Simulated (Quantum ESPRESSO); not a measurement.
# Pd (Palladium): electron-phonon coupling

Aim: phonons of metallic Pd (Palladium) and how strongly they couple to the electrons.

Program: Quantum ESPRESSO 7.5. Level of theory: DFT PBEsol, scalar-relativistic, plane waves, PseudoDojo norm-conserving pseudopotentials. Results are calculated unless marked as measured.

In doubt: a PseudoDojo file used here is known to give poor structures and forces, which bears on pressures, cells, forces and phonons.

### Step 1. Set-up

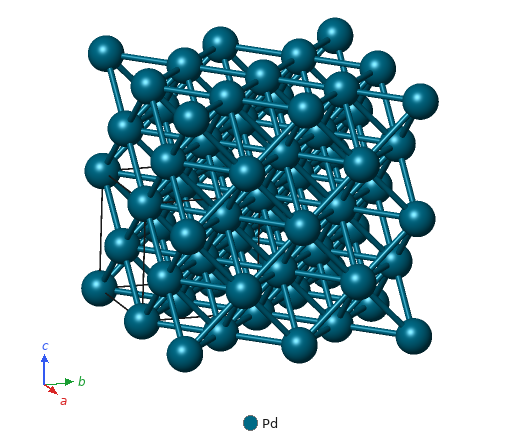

Start, viewed slightly off an axis; palladium blue. 2×2×2 cells are drawn. This picture shows the conventional cell, with its axes. Some periodic images of atoms are drawn too.

### Step 2. A first look

A cheap run with smearing and empty bands tells whether the crystal has a gap, which decides between fixed occupations and smearing later on.

probe.in reads:

```
&CONTROL
  calculation = 'scf'
  prefix      = 'x'
  outdir      = './tmp'
  pseudo_dir  = './pseudo'
  tprnfor     = .true.
  tstress     = .true.
  verbosity   = 'high'
/
&SYSTEM
  ibrav       = 0
  nat         = 1
  ntyp        = 1
  ecutwfc     = 82.0
  occupations = 'smearing'
  smearing    = 'gaussian'
  degauss     = 0.01
/
&ELECTRONS
  conv_thr         = 1.0d-07
  mixing_beta      = 0.7
  electron_maxstep = 100
/
ATOMIC_SPECIES
 Pd    106.4200  Pd.upf
CELL_PARAMETERS angstrom
     0.000000000    1.946500000    1.946500000
     1.946500000    0.000000000    1.946500000
     1.946500000    1.946500000    0.000000000
ATOMIC_POSITIONS crystal
 Pd     0.000000000   0.000000000   0.000000000
K_POINTS automatic
 8 8 8 0 0 0
```

Launch:

```bash
> OMP_NUM_THREADS=1 mpirun -n 4 pw.x -nk 4 -in probe.in > probe.out
```

The log of the run:

```text
[banners, grids, parts of the stress and lines that vanish by symmetry left out]
Program PWSCF v.7.5
     Message from routine setup:
     using ibrav=0 with symmetry is DISCOURAGED, use correct ibrav instead
[...]
kinetic-energy cutoff     =      82.0000  Ry
     charge density cutoff     =     328.0000  Ry
     scf convergence threshold =      1.0E-07
[...]
Exchange-correlation= PBESOL
                           (   1   4  10   8   0   0   0)
[...]
48 Sym. Ops., with inversion, found
[...]
(     0          1          0      )
                  (     0          0          1      )
[...]
( -0.0000000  1.0000000  0.0000000 )
                  ( -0.0000000  0.0000000  1.0000000 )
[...]
(     1          0         -1      )
                  (     0          0         -1      )
[...]
(  1.0000000 -0.0000000 -0.0000000 )
                  (  0.0000000 -1.0000000 -0.0000000 )
[...]
(    -1          1          0      )
                  (     0          1         -1      )
[...]
( -1.0000000  0.0000000 -0.0000000 )
                  ( -0.0000000  1.0000000 -0.0000000 )
[...]
number of k points=    29  Gaussian smearing, width (Ry)=  0.0100
[...]
End of self-consistent calculation
[...]
the Fermi energy is    19.7534 ev
!    total energy              =    -269.72551435 Ry
[...]
convergence has been achieved in   7 iterations
[...]
atom    1 type  1   force =     0.00000000    0.00000000    0.00000000
[...]
Total force =     0.000000     Total SCF correction =     0.000000
[...]
total   stress  (Ry/bohr**3)                   (kbar)     P=      -24.05
[...]
XML data file, charge density, pseudopotentials, collected wavefunctions

   JOB DONE.
```

Run time: 2.2 s. Hardware: 4 MPI ranks of Arm Neoverse V1, shared host.

Read from the output:

```yaml
volume_per_atom: 14.75 Å³
pressure: -2.405 GPa
gap_on_the_k_mesh: 0 eV
```

No gap opens on this mesh, so smearing is kept; the start stands at -2.4 GPa.

### Step 3. Relaxing the cell and atoms

The relaxation runs at a cutoff a fifth above that of the response, since stress converges more slowly with the basis than frequencies do. Forces and stress are brought to rest with tight thresholds.

relax.in reads:

```
&CONTROL
  calculation   = 'vc-relax'
  prefix        = 'x'
  outdir        = './tmp'
  pseudo_dir    = './pseudo'
  tprnfor       = .true.
  tstress       = .true.
  forc_conv_thr = 2.0d-05
  etot_conv_thr = 1.0d-07
  nstep         = 40
/
&SYSTEM
  ibrav       = 0
  nat         = 1
  ntyp        = 1
  ecutwfc     = 98
  occupations = 'smearing'
  smearing    = 'mv'
  degauss     = 0.02
/
&ELECTRONS
  conv_thr         = 1.0d-11
  mixing_beta      = 0.7
  electron_maxstep = 100
/
&IONS
/
&CELL
  press_conv_thr = 0.2
/
ATOMIC_SPECIES
 Pd    106.4200  Pd.upf
CELL_PARAMETERS angstrom
     0.000000000    1.946500000    1.946500000
     1.946500000    0.000000000    1.946500000
     1.946500000    1.946500000    0.000000000
ATOMIC_POSITIONS crystal
 Pd     0.000000000   0.000000000   0.000000000
K_POINTS automatic
 16 16 16 0 0 0
```

Launch:

```bash
> OMP_NUM_THREADS=1 mpirun -n 4 pw.x -nk 4 -in relax.in > relax.out
```

The log of the run:

```text
[banners, grids, parts of the stress and lines that vanish by symmetry left out]
[banner, memory and clock lines left out]
Program PWSCF v.7.5

[...]
kinetic-energy cutoff     =      98.0000  Ry
     charge density cutoff     =     392.0000  Ry
     scf convergence threshold =      1.0E-11
[...]
energy convergence thresh.=      1.0E-07
     force convergence thresh. =      2.0E-05
     press convergence thresh. =      2.0E-01
     Exchange-correlation= PBESOL
                           (   1   4  10   8   0   0   0)
[...]
48 Sym. Ops., with inversion, found
[...]
number of k points=   145  Marzari-Vanderbilt smearing, width (Ry)=  0.0200
[...]
End of self-consistent calculation
[...]
the Fermi energy is    19.6939 ev
!    total energy              =    -269.72650333 Ry
[...]
convergence has been achieved in   9 iterations
[...]
atom    1 type  1   force =     0.00000000    0.00000000    0.00000000
     Total force =     0.000000     Total SCF correction =     0.000000
[...]
total   stress  (Ry/bohr**3)                   (kbar)     P=      -32.64
[...]
number of bfgs steps    =   0
[...]
CELL_PARAMETERS (angstrom)
[...]
ATOMIC_POSITIONS (crystal)
Pd               0.0000000000        0.0000000000        0.0000000000
[...]
New effective cutoffs (rho, wfc):  395.36   99.09
[...]
End of self-consistent calculation
[...]
the Fermi energy is    20.1452 ev
!    total energy              =    -269.72668458 Ry
[...]
convergence has been achieved in   7 iterations
[...]
atom    1 type  1   force =     0.00000000    0.00000000    0.00000000
     Total force =     0.000000     Total SCF correction =     0.000000
[...]
total   stress  (Ry/bohr**3)                   (kbar)     P=        0.86
[...]
number of bfgs steps    =   1
[...]
CELL_PARAMETERS (angstrom)
[...]
ATOMIC_POSITIONS (crystal)
Pd               0.0000000000        0.0000000000        0.0000000000
[...]
New effective cutoffs (rho, wfc):  395.25   99.06
[...]
End of self-consistent calculation
[...]
the Fermi energy is    20.1337 ev
!    total energy              =    -269.72668470 Ry
[...]
convergence has been achieved in   6 iterations
[...]
atom    1 type  1   force =     0.00000000    0.00000000    0.00000000
     Total force =     0.000000     Total SCF correction =     0.000000
[...]
total   stress  (Ry/bohr**3)                   (kbar)     P=       -0.04
[...]
number of bfgs steps    =   2
[...]
small trust_radius: resetting bfgs history
[...]
CELL_PARAMETERS (angstrom)
[...]
ATOMIC_POSITIONS (crystal)
Pd               0.0000000000        0.0000000000        0.0000000000
[...]
New effective cutoffs (rho, wfc):  395.25   99.07
[...]
End of self-consistent calculation
[...]
the Fermi energy is    20.1342 ev
!    total energy              =    -269.72668470 Ry
[...]
convergence has been achieved in   3 iterations
[...]
atom    1 type  1   force =     0.00000000    0.00000000    0.00000000
     Total force =     0.000000     Total SCF correction =     0.000000
[...]
total   stress  (Ry/bohr**3)                   (kbar)     P=       -0.00
[...]
bfgs converged in   4 scf cycles and   3 bfgs steps
[...]
End of BFGS Geometry Optimization
     Final enthalpy           =    -269.7266846961 Ry
     File ./tmp/x.bfgs deleted, as requested
[...]
CELL_PARAMETERS (angstrom)
[...]
ATOMIC_POSITIONS (crystal)
Pd               0.0000000000        0.0000000000        0.0000000000
[...]
Final scf calculation at the relaxed structure.
[...]
kinetic-energy cutoff     =      98.0000  Ry
     charge density cutoff     =     392.0000  Ry
     scf convergence threshold =      1.0E-13
[...]
press convergence thresh. =      2.0E-01
     Exchange-correlation= PBESOL
                           (   1   4  10   8   0   0   0)
[...]
48 Sym. Ops., with inversion, found
[...]
number of k points=   145  Marzari-Vanderbilt smearing, width (Ry)=  0.0200
[...]
End of self-consistent calculation
[...]
the Fermi energy is    20.1342 ev
!    total energy              =    -269.72667976 Ry
[...]
convergence has been achieved in  10 iterations
[...]
atom    1 type  1   force =     0.00000000    0.00000000    0.00000000
     Total force =     0.000000     Total SCF correction =     0.000000
[...]
total   stress  (Ry/bohr**3)                   (kbar)     P=       -0.03
[...]
XML data file, charge density, pseudopotentials, collected wavefunctions
```

The job ended after 54 s (4 MPI ranks; 3.6 min of CPU time).

Relaxation path:

```csv
step,energy less that of the first step (eV),largest force (eV/Å),pressure (GPa),volume (Å³)
1,0.0000,0.0000,-3.26,14.75
2,-0.0025,0.0000,0.09,14.51
3,-0.0025,0.0000,0.00,14.51
4,-0.0025,0.0000,0.00,14.51
5,-0.0024,0.0000,0.00,14.51
```

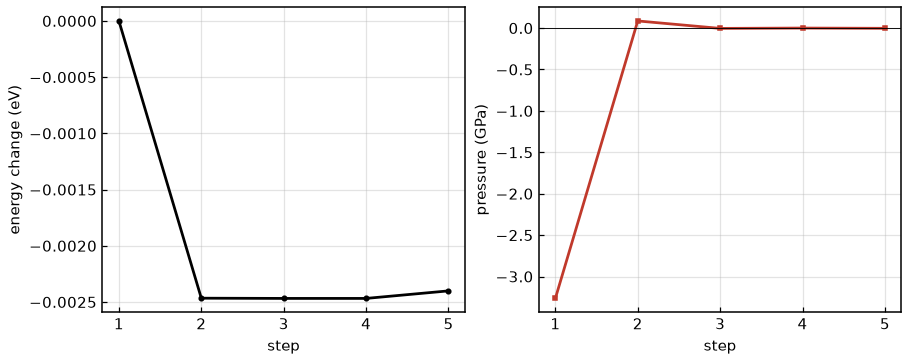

Energy and pressure along the relaxation.

```csv
"conventional cell, symmetrised",before,after,change
a (Å),3.893,3.872,-0.5 %
b (Å),3.893,3.872,-0.5 %
c (Å),3.893,3.872,-0.5 %
volume (Å³/atom),14.75,14.51,-1.6 %
```

Final coordinates:

```
CELL_PARAMETERS angstrom
0.00000 1.93596 1.93596
1.93596 0.00000 1.93596
1.93596 1.93596 0.00000
ATOMIC_POSITIONS crystal
Pd 0.00000 0.00000 0.00000
```

The last row of the table of steps is pw.x's closing run on a basis chosen anew for the final cell, so its energy can jump.

Read from the output:

```
volume per atom : 14.51 Å³
pressure        : -0.003000 GPa
```

The volume changes by -1.6 % from the cell with which this run began.

### Step 4. Ground state

The response is built on this ground state, so it is converged far tighter than an energy would need. Smearing stays on, as the first look found no gap above 0.3 eV.

scf.in reads:

```
&CONTROL
  calculation = 'scf'
  prefix      = 'x'
  outdir      = './tmp'
  pseudo_dir  = './pseudo'
  tprnfor     = .true.
  tstress     = .true.
/
&SYSTEM
  ibrav       = 0
  nat         = 1
  ntyp        = 1
  ecutwfc     = 82.0
  occupations = 'smearing'
  smearing    = 'mv'
  degauss     = 0.02
/
&ELECTRONS
  conv_thr         = 1.0d-12
  mixing_beta      = 0.7
  electron_maxstep = 100
/
ATOMIC_SPECIES
 Pd    106.4200  Pd.upf
CELL_PARAMETERS angstrom
     0.000000000    1.935962057    1.935962057
     1.935962057    0.000000000    1.935962057
     1.935962057    1.935962057    0.000000000
ATOMIC_POSITIONS crystal
 Pd     0.000000000   0.000000000   0.000000000
K_POINTS automatic
 16 16 16 0 0 0
```

Launch:

```bash
> OMP_NUM_THREADS=1 mpirun -n 4 pw.x -nk 4 -in scf.in > scf.out
```

The log of the run:

```text
[banners, grids, parts of the stress and lines that vanish by symmetry left out]
[banner, memory and clock lines left out]
Program PWSCF v.7.5

[...]
kinetic-energy cutoff     =      82.0000  Ry
     charge density cutoff     =     328.0000  Ry
     scf convergence threshold =      1.0E-12
[...]
Exchange-correlation= PBESOL
                           (   1   4  10   8   0   0   0)
[...]
48 Sym. Ops., with inversion, found
[...]
number of k points=   145  Marzari-Vanderbilt smearing, width (Ry)=  0.0200
[...]
End of self-consistent calculation
[...]
the Fermi energy is    20.1342 ev
!    total energy              =    -269.72662867 Ry
[...]
convergence has been achieved in  10 iterations
[...]
atom    1 type  1   force =     0.00000000    0.00000000    0.00000000
     Total force =     0.000000     Total SCF correction =     0.000000
[...]
total   stress  (Ry/bohr**3)                   (kbar)     P=        0.19
[...]
XML data file, charge density, pseudopotentials, collected wavefunctions
```

It took 9.7 s on 4 MPI ranks.

Read from the output:

```yaml
pressure: 0.019 GPa
```

The cell stands at 0.019 GPa, close enough for phonons.

### Step 5. Levels on a dense mesh

The coupling is a sum over pairs of states at the Fermi level and needs a much denser mesh than the density does.

scf_fit.in, as its differences from scf.in of step 4:

```diff
@@ -16,5 +16,6 @@
   degauss     = 0.02
+  la2F        = .true.
 /
 &ELECTRONS
-  conv_thr         = 1.0d-12
+  conv_thr         = 1.0d-10
   mixing_beta      = 0.7
@@ -31,2 +32,2 @@
 K_POINTS automatic
- 16 16 16 0 0 0
+ 32 32 32 0 0 0
```

Launch:

```bash
> OMP_NUM_THREADS=1 mpirun -n 4 pw.x -nk 4 -in scf_fit.in > scf_fit.out
```

The log of the run:

```text
[banners, grids, parts of the stress and lines that vanish by symmetry left out]
[banner, memory and clock lines left out]
Program PWSCF v.7.5

[...]
kinetic-energy cutoff     =      82.0000  Ry
     charge density cutoff     =     328.0000  Ry
     scf convergence threshold =      1.0E-10
[...]
Exchange-correlation= PBESOL
                           (   1   4  10   8   0   0   0)
[...]
48 Sym. Ops., with inversion, found
[...]
number of k points=   897  Marzari-Vanderbilt smearing, width (Ry)=  0.0200
[...]
End of self-consistent calculation
[...]
the Fermi energy is    20.1135 ev
!    total energy              =    -269.72666118 Ry
[...]
convergence has been achieved in   9 iterations
[...]
atom    1 type  1   force =     0.00000000    0.00000000    0.00000000
     Total force =     0.000000     Total SCF correction =     0.000000
[...]
total   stress  (Ry/bohr**3)                   (kbar)     P=       -1.22
[...]
XML data file, charge density, pseudopotentials, collected wavefunctions
```

Elapsed: 47 s, on 4 MPI ranks; 3.1 min of CPU time.

Numbers from this step:

| Quantity | Value |
| --- | --- |
| pressure | -0.122 GPa |

### Step 6. Ground state

The run on the dense mesh left its levels for the electron-phonon sums; ph.x needs the ground state on the coarse mesh, so pw.x runs once more in the same folder.

scf.in is that of step 4.

Launch:

```bash
> OMP_NUM_THREADS=1 mpirun -n 4 pw.x -nk 4 -in scf.in > scf.out
```

The log of the run:

```text
[banners, grids, parts of the stress and lines that vanish by symmetry left out]
[banner, memory and clock lines left out]
Program PWSCF v.7.5

[...]
kinetic-energy cutoff     =      82.0000  Ry
     charge density cutoff     =     328.0000  Ry
     scf convergence threshold =      1.0E-12
[...]
Exchange-correlation= PBESOL
                           (   1   4  10   8   0   0   0)
[...]
48 Sym. Ops., with inversion, found
[...]
number of k points=   145  Marzari-Vanderbilt smearing, width (Ry)=  0.0200
[...]
End of self-consistent calculation
[...]
the Fermi energy is    20.1342 ev
!    total energy              =    -269.72662867 Ry
[...]
convergence has been achieved in  10 iterations
[...]
atom    1 type  1   force =     0.00000000    0.00000000    0.00000000
     Total force =     0.000000     Total SCF correction =     0.000000
[...]
total   stress  (Ry/bohr**3)                   (kbar)     P=        0.19
[...]
XML data file, charge density, pseudopotentials, collected wavefunctions
```

Elapsed: 9.3 s, on 4 MPI ranks; 37 s of CPU time.

This step gave:

- pressure: 0.019 GPa

(Continued in part 2 of 3.)

[Host names and launcher messages were left out of these logs when they were recorded.]

[Logs are printed without paths, hosts, clocks, repeated set-up lines and the standing remarks that a program may print on its own settings, such as how far it seeks lower states.]

[Hosts, paths, dates, database ids (printed as entryN), source tags and the programs' standing remarks are cut or masked in the printed files.]
